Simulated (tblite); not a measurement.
# Run report: C₄H₉F₃O₃SSi, geometry relaxation (part 1 of 2)

- system: C₄H₉F₃O₃SSi
- method: GFN2-xTB geometry optimisation, gas phase (tblite 0.8.0)

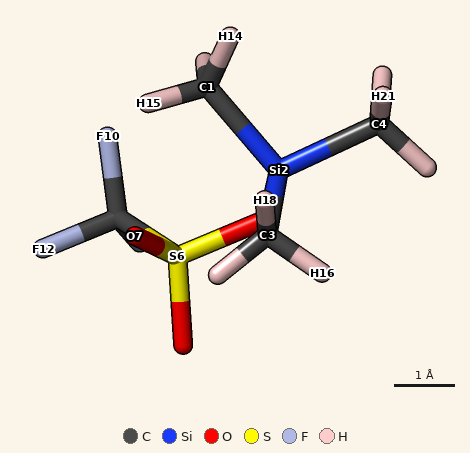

The structure as given in the input (stick view, seen at a tilt; atoms are numbered from 1 in the order of the input).

Input
```
{"job": {"kind": "relax", "xc": "GFN2-xTB", "basis": "xTB"}, "charge": 0, "multiplicity": 1}
C     -0.329200     1.438600    -0.832300
Si    -0.935800    -0.044800     0.123400
C     -1.313800    -1.485000    -0.961400
C     -2.556900     0.488700     0.903200
O      0.244500    -0.375700     1.323700
S      1.665800    -0.802200     0.565900
O      1.444800    -0.760400    -0.918900
O      2.096200    -2.178100     1.052400
C      3.025000     0.302000     0.889300
F      2.761400     1.603300     0.471000
F      3.522200     0.210800     2.146600
F      4.042400    -0.123700     0.034600
H      0.168600     2.133400    -0.113600
H     -1.199200     2.030500    -1.231600
H      0.336400     1.174900    -1.666500
H     -1.930700    -2.217600    -0.366600
H     -0.470300    -2.037900    -1.347600
H     -1.955700    -1.187100    -1.839100
H     -2.394800     1.473600     1.389700
H     -2.951800    -0.276000     1.601400
H     -3.278000     0.650000     0.085300
```

The first line tells a small driver script what to run in tblite; the rest is the geometry in Å.

Run on 2 CPU threads, shared host.

Launched with:
```bash
OMP_NUM_THREADS=2 python <driver script> task.json out
```

Log
```
step      E/eV     max force
  0   -1211.27842    7.063
  1   -1212.34462    1.980
  2   -1212.47231    1.048
  3   -1212.54857    1.423
  4   -1212.59206    1.083
  5   -1212.62985    0.545
  6   -1212.65002    0.411
  7   -1212.67719    0.420
  8   -1212.69526    0.408
  9   -1212.71475    0.392
 10   -1212.73022    0.330
 11   -1212.74299    0.241
 12   -1212.75316    0.239
 13   -1212.76485    0.255
 14   -1212.78273    0.381
 15   -1212.80957    0.484
 16   -1212.83899    0.453
 17   -1212.86091    0.295
 18   -1212.87462    0.269
 19   -1212.88230    0.209
 20   -1212.88819    0.186
 21   -1212.89271    0.195
 22   -1212.89659    0.211
 23   -1212.89997    0.151
 24   -1212.90330    0.128
 25   -1212.90695    0.153
 26   -1212.91162    0.286
 27   -1212.91776    0.314
 28   -1212.92453    0.246
 29   -1212.92988    0.151
 30   -1212.93348    0.147
 31   -1212.93688    0.171
 32   -1212.94133    0.182
 33   -1212.94590    0.153
 34   -1212.94910    0.139
 35   -1212.95108    0.114
 36   -1212.95313    0.133
 37   -1212.95611    0.134
 38   -1212.95996    0.164
 39   -1212.96389    0.144
 40   -1212.96741    0.157
 41   -1212.97059    0.137
 42   -1212.97377    0.131
 43   -1212.97677    0.124
 44   -1212.97919    0.108
 45   -1212.98123    0.140
 46   -1212.98363    0.134
 47   -1212.98625    0.141
 48   -1212.98832    0.090
 49   -1212.98950    0.075
 50   -1212.99027    0.061
 51   -1212.99102    0.087
 52   -1212.99172    0.076
 53   -1212.99216    0.043
 54   -1212.99243    0.048
 55   -1212.99271    0.049
 56   -1212.99317    0.079
 57   -1212.99384    0.089
 58   -1212.99453    0.065
 59   -1212.99503    0.050
 60   -1212.99536    0.041
 61   -1212.99564    0.043
 62   -1212.99590    0.037
 63   -1212.99609    0.037
 64   -1212.99627    0.032
 65   -1212.99648    0.037
 66   -1212.99677    0.044
 67   -1212.99707    0.046
 68   -1212.99734    0.051
 69   -1212.99763    0.046
 70   -1212.99800    0.053
 71   -1212.99847    0.055
 72   -1212.99895    0.056
 73   -1212.99936    0.058
 74   -1212.99969    0.038
 75   -1213.00002    0.045
 76   -1213.00034    0.034
 77   -1213.00059    0.029
 78   -1213.00076    0.025
 79   -1213.00086    0.022
 80   -1213.00094    0.017
 81   -1213.00099    0.016
 82   -1213.00104    0.015
 83   -1213.00108    0.020
 84   -1213.00111    0.015
 85   -1213.00113    0.013
 86   -1213.00116    0.015
 87   -1213.00119    0.016
 88   -1213.00124    0.024
 89   -1213.00130    0.023
 90   -1213.00134    0.013
 91   -1213.00137    0.012
 92   -1213.00140    0.012
 93   -1213.00142    0.016
 94   -1213.00145    0.014
 95   -1213.00147    0.009
```

Trajectory as extended XYZ (Å, eV, eV/Å), 23 of the 96 frames kept, from step=0 to step=95
```
21
Properties=species:S:1:pos:R:3:forces:R:3 step=0 energy=-1211.27842
C    -0.3292    1.4386   -0.8323   -0.2700   1.6830  -0.2310
Si   -0.9358   -0.0448    0.1234    0.4050   0.2920   0.0320
C    -1.3138   -1.4850   -0.9614   -1.7660  -1.6040  -0.7350
C    -2.5569    0.4887    0.9032   -0.3000   0.3310   0.6110
O     0.2445   -0.3757    1.3237    2.5470  -0.2390  -1.3280
S     1.6658   -0.8022    0.5659   -3.1270  -5.9330  -2.2160
O     1.4448   -0.7604   -0.9189    0.9060   0.3570   3.8990
O     2.0962   -2.1781    1.0524   -1.1500   4.5060  -0.9870
C     3.0250    0.3020    0.8893    2.8310   1.8230  -0.5310
F     2.7614    1.6033    0.4710    0.3990  -1.8640   1.2510
F     3.5222    0.2108    2.1466   -0.7620   0.6670  -1.4970
F     4.0424   -0.1237    0.0346   -1.6000   0.5280   1.3620
H     0.1686    2.1334   -0.1136   -0.0480  -0.4090  -0.7750
H    -1.1992    2.0305   -1.2316    0.8870  -0.6000   0.1830
H     0.3364    1.1749   -1.6665   -0.2610   0.3260   0.5040
H    -1.9307   -2.2176   -0.3666    0.4770   0.4980  -0.6550
H    -0.4703   -2.0379   -1.3476    0.1490   0.1050  -0.0040
H    -1.9557   -1.1871   -1.8391    0.6620  -0.2830   0.9060
H    -2.3948    1.4736    1.3897   -0.4650  -0.8450  -0.0030
H    -2.9518   -0.2760    1.6014    0.1070   0.8630  -0.3570
H    -3.2780    0.6500    0.0853    0.3790  -0.2010   0.5710
21
Properties=species:S:1:pos:R:3:forces:R:3 step=4 energy=-1212.59206
C    -0.3343    1.4821   -0.8348   -0.0160   0.0490   0.0330
Si   -0.9203   -0.0373    0.1005   -0.0080  -0.0470  -0.1530
C    -1.3479   -1.5299   -0.9708    0.0250  -0.0090   0.0940
C    -2.5439    0.4924    0.9187    0.2190  -0.0420   0.0650
O     0.3483   -0.3926    1.2431   -0.4460   0.3530   0.0610
S     1.5953   -0.8821    0.5370    0.8460  -0.6750  -0.0290
O     1.4561   -0.7531   -0.8652   -0.0140  -0.0670  -0.5350
O     2.0661   -2.1150    1.0644   -0.2370   0.1840   0.0740
C     3.0352    0.2975    0.8618    0.0190   0.0610   0.2360
F     2.7749    1.5636    0.5357   -0.1780   0.0400   0.1500
F     3.4991    0.2617    2.1106   -0.1920   0.1190  -0.0080
F     4.0133   -0.1158    0.0647   -0.0540  -0.1260  -0.0570
H     0.1848    2.1362   -0.1478    0.2220   0.2760  -0.0450
H    -1.1769    2.0221   -1.2399   -0.0810   0.1750  -0.1600
H     0.3271    1.2018   -1.6410    0.1580   0.1360  -0.1070
H    -1.9343   -2.2288   -0.3889   -0.1400  -0.2830  -0.0580
H    -0.4685   -2.0325   -1.3488    0.0600  -0.0690  -0.0350
H    -1.9422   -1.2015   -1.8161   -0.0720  -0.0990  -0.0470
H    -2.4263    1.4447    1.4102   -0.1100   0.0780   0.2800
H    -2.9563   -0.2339    1.5995   -0.0640   0.0020   0.2120
H    -3.2586    0.6374    0.1162    0.0640  -0.0580   0.0300
21
Properties=species:S:1:pos:R:3:forces:R:3 step=9 energy=-1212.71475
C    -0.3233    1.5273   -0.8497    0.0160  -0.0830  -0.0410
Si   -0.9155   -0.0275    0.0734   -0.1400   0.1390  -0.1150
C    -1.3596   -1.5639   -0.9649    0.0420   0.1380   0.0270
C    -2.5172    0.4924    0.9610    0.0040  -0.0200   0.0340
O     0.3656   -0.3505    1.1760    0.0330  -0.0340  -0.0410
S     1.6182   -0.9166    0.4947    0.0420   0.1800   0.0430
O     1.4958   -0.8089   -0.9204    0.1670  -0.2050   0.1840
O     2.0276   -2.1318    1.0992   -0.0830   0.0340  -0.1330
C     3.0229    0.3024    0.8817   -0.3350  -0.2040   0.0030
F     2.7236    1.5642    0.5744   -0.0050  -0.0720  -0.0940
F     3.4579    0.2892    2.1370   -0.0280  -0.0880  -0.0820
F     3.9921   -0.1284    0.0743    0.0620   0.2330   0.1710
H     0.2256    2.1977   -0.1863   -0.1400  -0.0060  -0.0600
H    -1.1684    2.0630   -1.2757    0.1340   0.0650   0.0000
H     0.3539    1.2556   -1.6536   -0.0090   0.0470  -0.0600
H    -1.9556   -2.2954   -0.4193    0.1030   0.0440   0.0200
H    -0.4672   -2.0483   -1.3508   -0.0600  -0.0230   0.0470
H    -1.9534   -1.2416   -1.8159   -0.0260  -0.0720  -0.0450
H    -2.4531    1.4409    1.4803    0.1140  -0.0030   0.0010
H    -2.9540   -0.2219    1.6469    0.1430  -0.1180   0.0330
H    -3.2248    0.6192    0.1467   -0.0340   0.0490   0.1070
21
Properties=species:S:1:pos:R:3:forces:R:3 step=13 energy=-1212.76485
C    -0.3132    1.5434   -0.8747   -0.0340   0.0740  -0.0770
Si   -0.9313   -0.0012    0.0472    0.0970  -0.0640  -0.0340
C    -1.3637   -1.5598   -0.9654   -0.0190  -0.0340  -0.0840
C    -2.5061    0.4906    0.9938    0.0640  -0.0010  -0.0530
O     0.3675   -0.3265    1.1325   -0.0360  -0.0190  -0.0760
S     1.6197   -0.9214    0.4855   -0.1010  -0.2340  -0.0160
O     1.5551   -0.8766   -0.9314   -0.0740   0.1440  -0.1330
O     1.9944   -2.1401    1.0980   -0.0090  -0.0840   0.2150
C     2.9825    0.2904    0.8936    0.2140   0.0880  -0.0590
F     2.6802    1.5474    0.5698   -0.1580   0.0060   0.0710
F     3.4195    0.2748    2.1458   -0.1920   0.0120   0.1080
F     3.9916   -0.0888    0.1138    0.1120  -0.0180  -0.0580
H     0.2165    2.2278   -0.2133    0.0030  -0.0760   0.0700
H    -1.1396    2.1022   -1.2994   -0.0610   0.0200  -0.1200
H     0.3700    1.2896   -1.6795    0.0040  -0.0550  -0.0190
H    -1.9399   -2.3118   -0.4255    0.0310   0.1610   0.1610
H    -0.4756   -2.0586   -1.3405    0.0840   0.0960   0.0060
H    -1.9648   -1.2788   -1.8266   -0.0050   0.0080  -0.0370
H    -2.4358    1.4375    1.5178    0.0900  -0.0660   0.0190
H    -2.9136   -0.2460    1.6787    0.1490  -0.0010  -0.0400
H    -3.2221    0.6227    0.1887   -0.1590   0.0440   0.1550
21
Properties=species:S:1:pos:R:3:forces:R:3 step=17 energy=-1212.86091
C    -0.3109    1.5921   -0.9582   -0.0200   0.1140  -0.0300
Si   -0.9438    0.0466   -0.0479   -0.1050   0.1240   0.0150
C    -1.3703   -1.5444   -0.9946    0.0730  -0.0850   0.0140
C    -2.4516    0.4819    1.0339   -0.1060   0.0620   0.0200
O     0.3619   -0.3003    1.0074    0.1660  -0.2400  -0.0450
S     1.6137   -0.9953    0.4531    0.0510   0.2840   0.0270
O     1.6496   -0.9766   -0.9689   -0.1890  -0.1960   0.0530
O     1.9074   -2.1843    1.1701   -0.0960   0.1370  -0.1780
C     2.9364    0.2626    0.8941    0.0690   0.0710   0.1320
F     2.5335    1.4959    0.5894   -0.1130   0.0160  -0.0480
F     3.2521    0.2498    2.1816   -0.0250  -0.0280   0.1940
F     4.0434    0.0192    0.1984   -0.0790  -0.0900  -0.0190
H     0.1862    2.2504   -0.2460    0.1260  -0.0730  -0.0130
H    -1.0953    2.1933   -1.4035   -0.1600  -0.1160  -0.1240
H     0.4004    1.3395   -1.7416    0.0110  -0.0130   0.0740
H    -1.8868   -2.2657   -0.3626   -0.1180   0.0990   0.0330
H    -0.4604   -2.0372   -1.3162    0.1120   0.0480  -0.1730
H    -1.9909   -1.3587   -1.8676    0.0290  -0.0210   0.0560
H    -2.3456    1.3998    1.6033    0.1740  -0.0550   0.0410
H    -2.7486   -0.3043    1.7253    0.1120   0.0550  -0.0710
H    -3.2892    0.6526    0.3594    0.0880  -0.0960   0.0410
21
Properties=species:S:1:pos:R:3:forces:R:3 step=22 energy=-1212.89659
C    -0.3168    1.6182   -0.9897    0.0130  -0.0320  -0.0140
Si   -0.9557    0.0723   -0.0831    0.0430  -0.0330   0.0370
C    -1.3597   -1.5416   -1.0018   -0.0280  -0.0030  -0.0460
C    -2.4287    0.4860    1.0527    0.0380  -0.0140   0.0130
O     0.3595   -0.3054    0.9587   -0.0190   0.0530   0.0220
S     1.6164   -0.9982    0.4372   -0.1950  -0.0800  -0.0130
O     1.6547   -1.0394   -0.9825   -0.0130   0.0820  -0.0600
O     1.8720   -2.1820    1.1702    0.0850  -0.0700   0.0550
C     2.9149    0.2607    0.9170   -0.0160   0.0130  -0.0230
F     2.4729    1.4764    0.5965    0.0010   0.0810   0.0320
F     3.1909    0.2439    2.2138   -0.0240   0.0210   0.0370
F     4.0394    0.0471    0.2406   -0.0450  -0.0440   0.0510
H     0.1949    2.2555   -0.2683   -0.0550   0.0550  -0.0640
H    -1.1019    2.2033   -1.4606    0.0100  -0.0590   0.0140
H     0.4122    1.3562   -1.7523   -0.0100  -0.0390  -0.0250
H    -1.8827   -2.2341   -0.3409    0.0630   0.0110  -0.0300
H    -0.4433   -2.0204   -1.3358   -0.0290   0.0140   0.0000
H    -1.9938   -1.3922   -1.8703   -0.0120   0.0420  -0.0160
H    -2.2816    1.3831    1.6455    0.0500  -0.0170  -0.0290
H    -2.6709   -0.3219    1.7372    0.0460   0.0060  -0.0020
H    -3.3017    0.6494    0.4246    0.0970   0.0110   0.0620
21
Properties=species:S:1:pos:R:3:forces:R:3 step=26 energy=-1212.91162
C    -0.3193    1.6160   -1.0099    0.0310   0.0020  -0.0420
Si   -0.9532    0.0785   -0.0984    0.0370   0.0080  -0.0420
C    -1.3554   -1.5301   -1.0163   -0.0080   0.0120  -0.0140
C    -2.3951    0.4832    1.0654    0.0550  -0.0110   0.0480
O     0.3445   -0.3020    0.9486    0.0310  -0.1230   0.0830
S     1.5891   -1.0138    0.4287    0.2410   0.1260   0.0870
O     1.6399   -1.0508   -0.9924   -0.0480   0.0460   0.0900
O     1.8719   -2.1884    1.1708   -0.0990   0.0310  -0.0650
C     2.8830    0.2603    0.9308   -0.0390   0.0140   0.0330
F     2.4476    1.4813    0.6096    0.0010  -0.0100   0.0150
F     3.1472    0.2468    2.2330   -0.1250  -0.0130  -0.0030
F     4.0224    0.0513    0.2817    0.0060  -0.0520  -0.0700
H     0.1824    2.2711   -0.2995   -0.0380   0.0550  -0.0240
H    -1.1083    2.1837   -1.4912   -0.0230  -0.0130  -0.0280
H     0.4142    1.3483   -1.7643    0.0210  -0.0340  -0.0650
H    -1.8632   -2.2089   -0.3344    0.0050  -0.1120  -0.0280
H    -0.4399   -2.0046   -1.3533   -0.0020  -0.0230  -0.0190
H    -1.9991   -1.3952   -1.8771   -0.0590   0.0540  -0.0580
H    -2.2206    1.3719    1.6595    0.0220   0.0340   0.0400
H    -2.6102   -0.3343    1.7431    0.0070  -0.0400   0.1000
H    -3.2868    0.6526    0.4747   -0.0150   0.0480  -0.0380
21
Properties=species:S:1:pos:R:3:forces:R:3 step=30 energy=-1212.93348
C    -0.3137    1.6103   -1.0432   -0.0390  -0.0260  -0.0150
Si   -0.9346    0.0787   -0.1108    0.0030  -0.0400   0.0520
C    -1.3571   -1.5197   -1.0418    0.0100  -0.0160   0.0200
C    -2.3412    0.4774    1.0950   -0.0180   0.0320  -0.0040
O     0.3318   -0.3232    0.9671   -0.0680  -0.0110   0.0400
S     1.5820   -1.0078    0.4351   -0.0850  -0.0200   0.0170
O     1.6039   -1.0362   -0.9858    0.0990   0.1090   0.0080
O     1.8657   -2.1934    1.1550    0.0430  -0.0320   0.0290
C     2.8414    0.2714    0.9557    0.0420  -0.0380  -0.0160
F     2.4269    1.4977    0.6325    0.0410  -0.0530  -0.0520
F     3.0696    0.2526    2.2628   -0.0170  -0.0250   0.0100
F     3.9838    0.0290    0.3197    0.0400   0.0980   0.0340
H     0.1579    2.3131   -0.3568    0.0250  -0.0510  -0.0380
H    -1.1257    2.1385   -1.5324    0.0080  -0.0220  -0.0930
H     0.4199    1.3263   -1.7938   -0.0020   0.0630  -0.0050
H    -1.8375   -2.2124   -0.3510   -0.0480  -0.0370  -0.0900
H    -0.4423   -1.9909   -1.3884   -0.0390   0.0130  -0.0870
H    -2.0176   -1.3759   -1.8928    0.0240   0.0000   0.0660
H    -2.1387    1.3655    1.6833   -0.0030  -0.0270   0.0640
H    -2.5384   -0.3479    1.7736    0.0050   0.0760   0.0250
H    -3.2451    0.6639    0.5260   -0.0210   0.0070   0.0330
21
Properties=species:S:1:pos:R:3:forces:R:3 step=35 energy=-1212.95108
C    -0.3207    1.5991   -1.0829    0.0020  -0.0330  -0.0160
Si   -0.9279    0.0766   -0.1156   -0.0250  -0.0020  -0.0320
C    -1.3556   -1.5154   -1.0588   -0.0220  -0.0030  -0.0250
C    -2.3008    0.4836    1.1244   -0.0050   0.0170   0.0350
O     0.3076   -0.3489    0.9870    0.0390   0.0070  -0.0540
S     1.5650   -1.0118    0.4461    0.0950   0.0130  -0.0150
O     1.6091   -0.9974   -0.9745   -0.0240  -0.0180  -0.0130
O     1.8627   -2.2050    1.1488    0.0020   0.0050  -0.0480
C     2.8152    0.2682    0.9760    0.0130   0.0200   0.0300
F     2.4079    1.4916    0.6329   -0.0440  -0.0140   0.0170
F     2.9926    0.2464    2.2919    0.0720   0.0440  -0.0060
F     3.9777    0.0474    0.3712    0.0480  -0.0160   0.1020
H     0.1397    2.3280   -0.4166   -0.0370  -0.0340   0.0050
H    -1.1342    2.0983   -1.6022   -0.0020  -0.0350   0.0110
H     0.4264    1.3278   -1.8244    0.0090  -0.0600   0.0020
H    -1.8296   -2.2282   -0.3861    0.0030  -0.0350  -0.0060
H    -0.4515   -1.9752   -1.4455    0.0030   0.0130  -0.0150
H    -2.0322   -1.3598   -1.8921   -0.0400   0.0590  -0.0200
H    -2.0663    1.3533    1.7270   -0.0080   0.0720  -0.0020
H    -2.4699   -0.3410    1.8091   -0.0500  -0.0310   0.0100
H    -3.2241    0.6794    0.5931   -0.0310   0.0310   0.0410
21
Properties=species:S:1:pos:R:3:forces:R:3 step=39 energy=-1212.96389
C    -0.3279    1.5722   -1.1118   -0.0130  -0.0340   0.0240
Si   -0.9350    0.0684   -0.1163    0.0520  -0.0860   0.0630
C    -1.3633   -1.5154   -1.0794   -0.0450   0.0600  -0.0020
C    -2.2795    0.4971    1.1550   -0.0260  -0.0250  -0.0460
O     0.3058   -0.3644    0.9881   -0.0010   0.0420  -0.0310
S     1.5716   -1.0087    0.4460    0.0110   0.0220  -0.0400
O     1.6038   -0.9644   -0.9746    0.0830  -0.0560  -0.0190
O     1.8749   -2.2142    1.1258    0.0060   0.0260  -0.0610
C     2.8111    0.2742    1.0019    0.0710  -0.0500   0.0400
F     2.3871    1.4868    0.6356    0.0960  -0.0890   0.0600
F     2.9766    0.2617    2.3192   -0.0850   0.0940   0.0370
F     3.9966    0.0516    0.4407   -0.0560   0.0720  -0.0490
H     0.1145    2.3188   -0.4550   -0.0230   0.0080   0.0200
H    -1.1454    2.0467   -1.6459   -0.0080   0.0010  -0.0140
H     0.4317    1.3004   -1.8401   -0.0120  -0.0900   0.0140
H    -1.8267   -2.2522   -0.4211    0.0500   0.0400  -0.0760
H    -0.4605   -1.9567   -1.4981   -0.1000   0.0510   0.0310
H    -2.0555   -1.3197   -1.8943    0.0060  -0.0450   0.0150
H    -2.0232    1.3686    1.7500   -0.0040  -0.0390  -0.0020
H    -2.4490   -0.3355    1.8320    0.0110   0.0470   0.0500
H    -3.2167    0.7017    0.6514   -0.0120   0.0520  -0.0130
21
Properties=species:S:1:pos:R:3:forces:R:3 step=43 energy=-1212.97677
C    -0.3385    1.5379   -1.1372   -0.0260   0.0090   0.0260
Si   -0.9378    0.0520   -0.1062   -0.0710   0.1020  -0.0050
C    -1.3811   -1.5032   -1.1005    0.0070  -0.0030  -0.0030
C    -2.2624    0.5067    1.1818   -0.0260   0.0110   0.0150
O     0.3115   -0.3712    0.9819    0.0690  -0.0050   0.0000
S     1.5845   -1.0035    0.4375    0.0350  -0.0320  -0.0090
O     1.6266   -0.9416   -0.9815    0.0830   0.0160  -0.0240
O     1.8857   -2.2227    1.0915   -0.0130  -0.0530   0.0240
C     2.8153    0.2703    1.0374   -0.0400   0.0610  -0.0030
F     2.3827    1.4694    0.6478   -0.0010   0.1130  -0.0340
F     2.9394    0.2943    2.3594   -0.0280  -0.0630  -0.0080
F     4.0140    0.0716    0.5014    0.0130  -0.0320   0.0170
H     0.0818    2.3095   -0.4933    0.0090  -0.0250  -0.0150
H    -1.1537    1.9935   -1.6941    0.0150  -0.0500   0.0120
H     0.4328    1.2532   -1.8513   -0.0510  -0.0540   0.0830
H    -1.8170   -2.2760   -0.4726   -0.0590   0.0060   0.0560
H    -0.4883   -1.9273   -1.5485    0.0570   0.0420  -0.0450
H    -2.0847   -1.2881   -1.8973   -0.0560  -0.0080  -0.0230
H    -1.9815    1.3734    1.7744    0.0400  -0.0350  -0.0270
H    -2.4273   -0.3178    1.8705   -0.0170   0.0260   0.0090
H    -3.2110    0.7365    0.7078    0.0620  -0.0270  -0.0450
```

The GFN2-xTB geometry optimisation behind this (21 atoms in its input) took 2.9 s of wall time on 2 threads of Intel Xeon Platinum 8259CL, with a peak memory of 0.18 GiB. The machine was shared, so the time is rough.
